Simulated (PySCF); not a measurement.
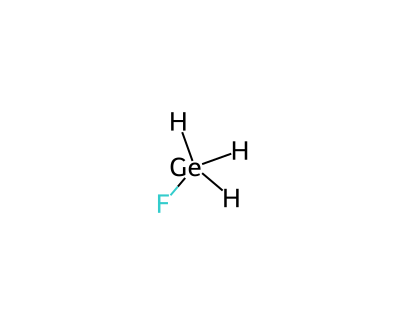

(Drawn from a calculation with PySCF.)

A structural formula.

### Write the SMILES.

[F][GeH3]

### Give the formula, hydrogens included.

FGeH3.

### An optimisation with PBE0-D3(BJ)/def2-SVP gave a structure of which point group?

C3v.

Timing: the PBE0-D3(BJ)/def2-SVP geometry optimisation behind this (5 atoms in its input) took 6.8 s of wall time on one thread (processor not recorded).
